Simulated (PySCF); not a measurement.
# CsBr (SMILES [Br][Cs]) at 4 levels

Wanted: a comparison of 4 runs (PBE0/ANO-RCC-MB, PBE0/ANO-RCC-VDZ, PBE0/ANO-RCC-VDZP, PBE0/ANO-RCC-VTZP) of CsBr. Input form: a Python script.

The calculation is run with PySCF 2.14.0.

### Step 1. Starting point

CsBr: 2 atoms, total charge 0, spin state singlet. As SMILES, `[Br][Cs]`. The bond length is the measured one.

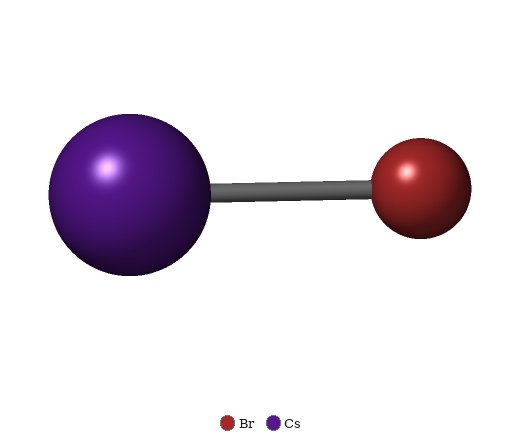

Viewed from a chosen angle; bromine red, caesium purple.

### Step 2. The charge distribution at PBE0/ANO-RCC-MB (sfX2C) (run 1)

start.xyz reads:

```xyz
2

Br     0.000000     0.000000     0.000000
Cs     0.000000     0.000000     3.072251
```

input.py reads:

```python
# CsBr
from pyscf import gto, dft

system = gto.Mole()
system.atom = 'start.xyz'
system.verbose = 4
system.basis = 'ano-rcc-mb'
system.max_memory = 1860
system.spin = 0
system.build()

calc0 = dft.RKS(system, xc='pbe0')
calc0 = calc0.x2c()
calc0.conv_tol = 1e-10
calc0.grids.level = 4
calc0.kernel()
if not calc0.converged:
    calc0 = calc0.newton().run(calc0.mo_coeff, calc0.mo_occ)

e_final = calc0.e_tot
print(f'total energy: {e_final:.8f} hartree')
calc0.analyze()
quad = calc0.quad_moment()
```

Command:

```console
$ OMP_NUM_THREADS=1 python input.py
```

Output:

```text
PySCF version 2.14.0

[INPUT] num. atoms = 2
[INPUT] num. electrons = 90
[INPUT] charge = 0
[INPUT] spin (= nelec alpha-beta = 2S) = 0
[INPUT] symmetry False subgroup None
[INPUT] Mole.unit = angstrom
[INPUT] Symbol           X                Y                Z      unit          X                Y                Z       unit  Magmom
[INPUT]  1 Br     0.000000000000   0.000000000000   0.000000000000 AA    0.000000000000   0.000000000000   0.000000000000 Bohr   0.0
[INPUT]  2 Cs     0.000000000000   0.000000000000   3.072251000000 AA    0.000000000000   0.000000000000   5.805712975921 Bohr   0.0

nuclear repulsion = 331.569956693317
number of shells = 6
number of NR pGTOs = 293
number of NR cGTOs = 49
basis = ano-rcc-mb
ecp = {}

[... 51 lines left out ...]
total energy: -10391.83616315 hartree
[... 9 lines left out ...]
MO #1   energy= -1316.77785937326  occ= 2
[... 6 lines left out ...]
MO #8   energy= -56.5213841095671  occ= 2
[... 6 lines left out ...]
MO #15  energy= -26.4999577741264  occ= 2
[... 6 lines left out ...]
MO #22  energy= -6.37578922788537  occ= 2
[... 6 lines left out ...]
MO #29  energy= -2.90833270729116  occ= 2
[... 6 lines left out ...]
MO #36  energy= -2.33552254888187  occ= 2
[... 6 lines left out ...]
MO #43  energy= -0.161713588695053 occ= 2
[... 60 lines left out ...]
Dipole moment(X, Y, Z, Debye):  0.00000,  0.00000, 12.07090
Traceless quadrupole moment (Debye*A):
```

Wall time 12 s (1 thread of Arm Neoverse V2, shared host); peak memory 0.29 GiB.

Atomic charges (e):

```tsv
atom	Mulliken
Br1	-0.778
Cs2	+0.778
```

### Step 3. The charge distribution at PBE0/ANO-RCC-VDZ (sfX2C) (run 2)

start.xyz is that of step 2.

job.py reads:

```python
# CsBr
from pyscf import gto, dft

mol = gto.Mole()
mol.atom = 'start.xyz'
mol.max_memory = 1860
mol.spin = 0
mol.basis = 'ano-rcc-vdz'
mol.verbose = 3
mol.build()

ks = dft.RKS(mol)
ks.xc = 'pbe0'
ks = ks.sfx2c1e()
ks.conv_tol = 1e-10
ks.grids.level = 4
ks.kernel()
if not ks.converged:
    ks = ks.newton().run(ks.mo_coeff, ks.mo_occ)

e_final = ks.e_tot
print('E = %.10f Eh' % e_final)
dip = ks.dip_moment()
pop, q = ks.mulliken_pop()
quad = ks.quad_moment()
```

Command:

```console
$ OMP_NUM_THREADS=1 python job.py
```

Output:

```text
converged SCF energy = -10391.8613371696
E = -10391.8613371696 Eh
Dipole moment(X, Y, Z, Debye):  0.00000,  0.00000, 13.59949
 ** Mulliken pop  **
pop of  0 Br 1s           2.00000
pop of  0 Br 2s           2.00000
pop of  0 Br 3s           1.99846
pop of  0 Br 4s           1.99813
pop of  0 Br 5s          -0.00183
pop of  0 Br 2px          2.00000
pop of  0 Br 2py          2.00000
pop of  0 Br 2pz          2.00000
pop of  0 Br 3px          1.99996
pop of  0 Br 3py          1.99996
pop of  0 Br 3pz          1.99994
pop of  0 Br 4px          1.97670
pop of  0 Br 4py          1.97670
pop of  0 Br 4pz          1.94729
pop of  0 Br 5px          0.00900
pop of  0 Br 5py          0.00900
pop of  0 Br 5pz         -0.00295
pop of  0 Br 3dxy         2.00000
pop of  0 Br 3dyz         2.00000
pop of  0 Br 3dz^2        1.99997
pop of  0 Br 3dxz         2.00000
pop of  0 Br 3dx2-y2      2.00000
pop of  1 Cs 1s           2.00000
pop of  1 Cs 2s           2.00000
pop of  1 Cs 3s           2.00001
pop of  1 Cs 4s           2.00000
pop of  1 Cs 5s           1.99887
pop of  1 Cs 6s           0.01265
pop of  1 Cs 7s           0.03820
pop of  1 Cs 2px          2.00000
pop of  1 Cs 2py          2.00000
pop of  1 Cs 2pz          2.00000
pop of  1 Cs 3px          2.00000
pop of  1 Cs 3py          2.00000
pop of  1 Cs 3pz          2.00000
pop of  1 Cs 4px          1.99999
pop of  1 Cs 4py          1.99999
pop of  1 Cs 4pz          1.99996
pop of  1 Cs 5px          2.00077
pop of  1 Cs 5py          2.00077
pop of  1 Cs 5pz          2.00466
pop of  1 Cs 6px          0.00089
pop of  1 Cs 6py          0.00089
pop of  1 Cs 6pz          0.00284
pop of  1 Cs 7px          0.01269
pop of  1 Cs 7py          0.01269
pop of  1 Cs 7pz          0.00379
pop of  1 Cs 3dxy         2.00000
pop of  1 Cs 3dyz         2.00000
pop of  1 Cs 3dz^2        2.00000
pop of  1 Cs 3dxz         2.00000
pop of  1 Cs 3dx2-y2      2.00000
pop of  1 Cs 4dxy         2.00000
pop of  1 Cs 4dyz         2.00000
pop of  1 Cs 4dz^2        2.00002
pop of  1 Cs 4dxz         2.00000
pop of  1 Cs 4dx2-y2      2.00000
 ** Mulliken atomic charges  **
charge of    0Br =     -0.91032
charge of    1Cs =      0.91032
Traceless quadrupole moment (Debye*A):
```

It took 13 s on 1 thread of Arm Neoverse V2, shared host; peak memory 0.3 GiB.

Atomic charges (e):

```tsv
atom	Mulliken
Br1	-0.910
Cs2	+0.910
```

Run 3 isn't shown in full; the table further down has it.

### Step 4. Energy and one-electron properties at PBE0/ANO-RCC-VTZP (sfX2C) (run 4)

input.py reads:

```python
from pyscf import gto, dft

mol = gto.Mole()
mol.atom = '''
Br     0.000000     0.000000     0.000000
Cs     0.000000     0.000000     3.072251
'''
mol.charge = 0
mol.basis = 'ano-rcc-vtzp'
mol.verbose = 3
mol.max_memory = 1860
mol.build()

mf = dft.RKS(mol)
mf.xc = 'pbe0'
mf = mf.sfx2c1e()
mf.grids.level = 4
mf.conv_tol = 1e-10
mf.kernel()
if not mf.converged:
    mf = mf.newton().run(mf.mo_coeff, mf.mo_occ)

e_final = mf.e_tot
print('Final energy', e_final)
mf.analyze()
quad = mf.quad_moment()
```

Command:

```console
$ OMP_NUM_THREADS=1 python input.py
```

Output:

```text
converged SCF energy = -10391.8920230868
[... 5 lines left out ...]
MO #4   energy= -186.288996958149  occ= 2
[... 13 lines left out ...]
MO #18  energy= -26.4682310218629  occ= 2
[... 13 lines left out ...]
MO #32  energy= -2.86971838880283  occ= 2
[... 13 lines left out ...]
MO #46  energy= -0.0463688198825336 occ= 0
[... 13 lines left out ...]
MO #60  energy= 0.266533427624605  occ= 0
[... 13 lines left out ...]
MO #74  energy= 0.498893015860426  occ= 0
[... 13 lines left out ...]
MO #88  energy= 1.11791016388823   occ= 0
[... 13 lines left out ...]
MO #102 energy= 1.54004313660795   occ= 0
[... 16 lines left out ...]
Dipole moment(X, Y, Z, Debye): -0.00000, -0.00000, 11.09248
Traceless quadrupole moment (Debye*A):
```

It took 34 s on 1 thread of Arm Neoverse V2, shared host; peak memory 0.57 GiB.

Atomic charges (e):

```tsv
atom	Mulliken
Br1	-0.850
Cs2	+0.850
```

### Step 5. All runs side by side

```tsv
run	level	energy (Eh)	dipole moment (D)	HOMO energy (eV)	LUMO energy (eV)	wall time
1	PBE0/ANO-RCC-MB (sfX2C)	-10391.836163	12.07	-4.32	-1.56	12 s
2	PBE0/ANO-RCC-VDZ (sfX2C)	-10391.861337	13.60	-5.13	-1.52	13 s
3	PBE0/ANO-RCC-VDZP (sfX2C)	-10391.882087	11.32	-5.58	-1.36	19 s
4	PBE0/ANO-RCC-VTZP (sfX2C)	-10391.892023	11.09	-5.72	-1.26	34 s
```

Convergence of the total energy of singlet CsBr with the basis set, against the last point:

```tsv
basis set	from the last (mEh)	wall time
ANO-RCC-MB	+55.860	12 s
ANO-RCC-VDZ	+30.686	13 s
ANO-RCC-VDZP	+9.936	19 s
ANO-RCC-VTZP	+0.000	34 s
```

Convergence of the dipole moment of singlet CsBr with the basis set, against the last point:

```tsv
basis set	from the last (D)	wall time
ANO-RCC-MB	+0.9784	12 s
ANO-RCC-VDZ	+2.5070	13 s
ANO-RCC-VDZP	+0.2255	19 s
ANO-RCC-VTZP	+0.0000	34 s
```

### Step 6. Summary of results

```
            quantity            value
 run 4: total energy  -10391.89202 Eh
run 4: dipole moment          11.09 D
  run 4: HOMO energy         -5.72 eV
  run 4: LUMO energy         -1.26 eV
run 4: HOMO–LUMO gap          4.46 eV
```

In words: For the total energy of singlet CsBr to stay within 10 mEh of the last point, ANO-RCC-VDZP is the first point of the series from which all later ones do (19 s against 34 s). The dipole moment (its size) runs from 11.09 D (PBE0/ANO-RCC-VTZP) to 13.60 D (PBE0/ANO-RCC-VDZ). The HOMO–LUMO gap runs from 2.76 eV (PBE0/ANO-RCC-MB) to 4.46 eV (PBE0/ANO-RCC-VTZP). In run 1 the basis is minimal, so the values are rough. All runs together took 77 s, the longest 34 s.
